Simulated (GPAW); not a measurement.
# Where the electrons go in diamond

C in the cubic space group Fd3̄m; a = 3.567 Å. Plotted is the PBE density from GPAW (a 700 eV cutoff and 13 × 13 × 13 k-points) minus the superposed densities of free spherical atoms, in a plane that holds the shortest C–C distance. Red marks more electrons than in the free atoms, blue fewer; grey discs hide the 0.59 Å about each nucleus in or near the plane.

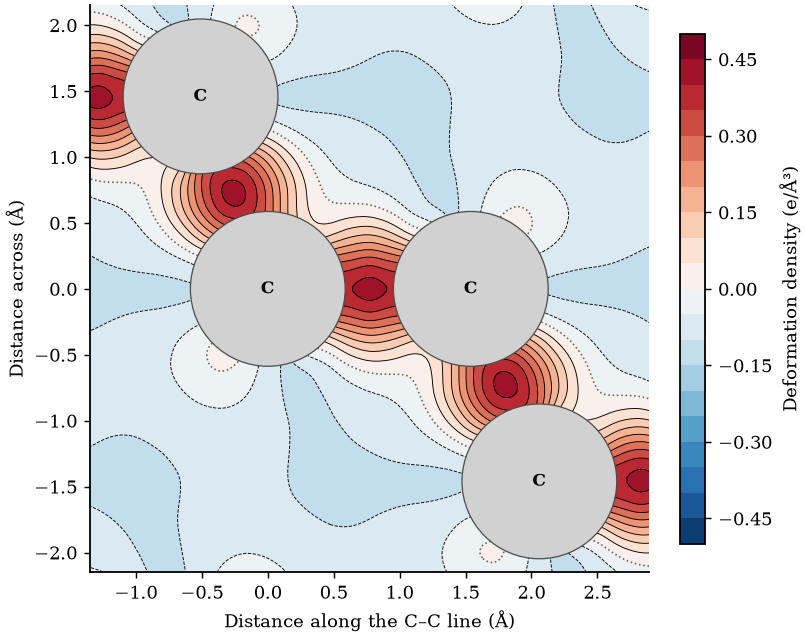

The two atoms are 1.54 Å apart, and the deformation density between them is highest about halfway, at 0.465 e/Å³. This pile-up between the nuclei is the sign of a covalent bond.

Unless a measurement is named, the values are calculated.

Measured cost: 4.8 s on 4 MPI ranks of Arm Neoverse V1, shared host (GPAW, SCF and density, PBE, C, 2 atoms, k-mesh 13×13×13, cutoff 700 eV).
